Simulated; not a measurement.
**Run report: Si₃C, Wannier-function calculation**

System: Si₃C (4 atoms in the cell).
Method: DFT, PBE, plane waves, PAW.

The structure was built on a prototype by a generator. The geometry comes from this level: r2SCAN.

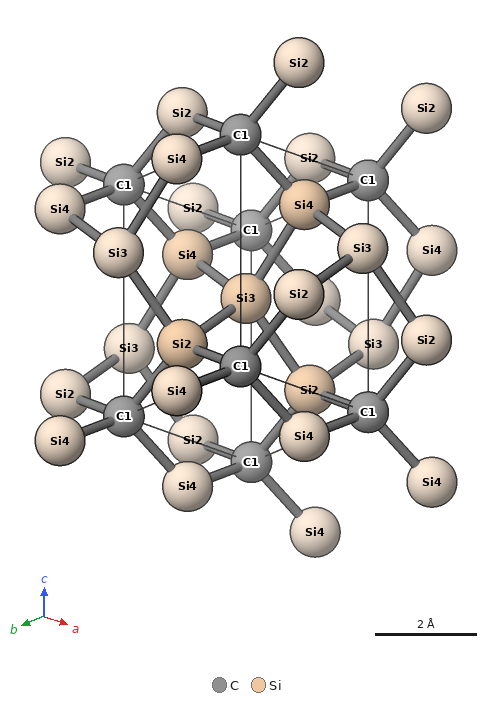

**Figure 1.** The input geometry (ball-and-stick view of the cell of the calculation, seen at an oblique angle; neighbours outside the cell are drawn fainter; atoms are numbered from 1 in the order of the input). An atom can appear more than once, as a periodic image.

## What the run reported

```tsv
quantity	value
outcome	refused by the program
space group (tolerance 0.01 Å)	P-4m2 (115)
hardware	4 threads of Arm Neoverse V2, 24 GiB of memory available, shared host
```

## What went wrong

Some settings of this run were drawn to be unusual or wrong. The program refused the input: “invalid value for `output.wannier.disentanglement.window`: [14.61, 0.61] eV must be finite with min < max”

## Input file
```yaml
crystal:
  lattice:
    - [3.4318102017, 0.0, 0.0]
    - [0.0, 3.4318102017, 0.0]
    - [0.0, 0.0, 5.0004336163]
  atoms:
    - { symbol: C, position: [0.0, 0.0, 0.0] }
    - { symbol: Si, position: [0.0, 0.5, 0.2031984776] }
    - { symbol: Si, position: [0.5, 0.5, 0.5] }
    - { symbol: Si, position: [0.5, 0.0, 0.7968015224] }
kpoints:
  mp_grid: { grid: [6, 6, 4] }
  band_path:
    path:
      - [[0.0, 0.0, 0.0], [3.151027760738e-51, 0.5, -2.885680112025e-34], [0.5, 0.5, -2.306261789073e-19], [0.0, 0.0, 0.0], [-2.083420024138e-36, -1.105732491851e-50, 0.5], [5.57961174331e-36, 0.5, 0.5], [0.5, 0.5, 0.5], [-2.083420024138e-36, -1.105732491851e-50, 0.5]]
      - [[3.151027760738e-51, 0.5, -2.885680112025e-34], [5.57961174331e-36, 0.5, 0.5]]
      - [[0.5, 0.5, -2.306261789073e-19], [0.5, 0.5, 0.5]]
    npoints: 10
hamiltonian:
  xc: pbe
scf:
  occupations: { method: fermi_dirac, width: 0.02 }
  n_extra_bands: 6
output:
  forces: false
  stress: false
  eigenvalues: true
  wannier:
    kmesh: [6, 6, 4]
    projections: [{ species: C, l: s, shell: 2 }, { species: C, l: p, shell: 2 }]
    minimise: true
    write_hr: true
    conv_tol: 1.0e-08
    max_iter: 1000
    disentanglement: { window: [14.61, 0.61] }
```

Launch command:
```bash
dft run input.yaml --threads 4 --pin off --max-ram 3686MiB --backend cpu --events-out ev --progress --plain --runs-dir out
```

## The program's output
```
Error: invalid value for `output.wannier.disentanglement.window`: [14.61, 0.61] eV must be finite with min < max
```

The run behind this (4 atoms in its input) lasted 0.04 s of wall time on 4 threads of Arm Neoverse V2. The machine was shared, so the time is rough. The program was a development build.
